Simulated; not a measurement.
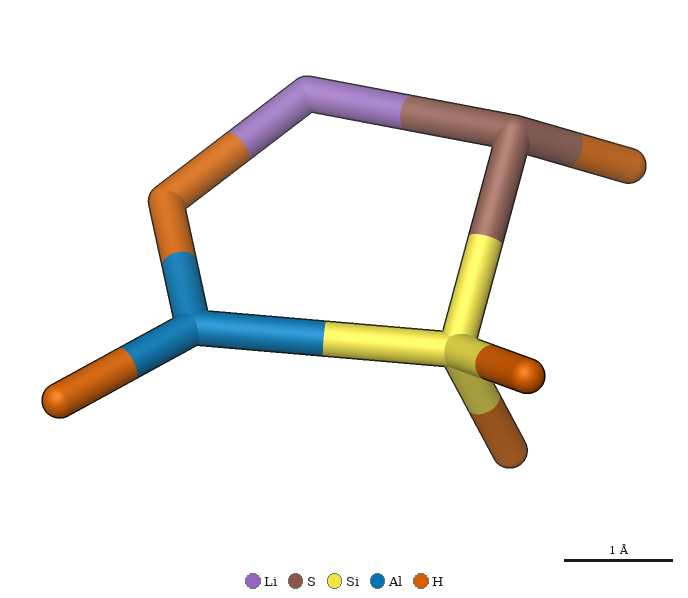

A stick model of a molecule. Every bond is drawn as one stick, whatever its order.

State: charge +1, singlet. The computed structure is the end point of a PBE0-D4/def2-TZVP optimisation. No frequency run is at hand to confirm it as a minimum.

> What is the molecular formula?

AlH₅LiSSi⁺, 9 atoms: 1 aluminium, 5 hydrogen, 1 lithium, 1 sulfur and 1 silicon.

> What is the point group of this geometry?

C1.

Time and hardware: the PBE0-D4/def2-TZVP relaxation behind this (9 atoms in its input) took 67 s (wall time) on 2 threads of Arm Neoverse V1. The host was shared, and the program was a development build.
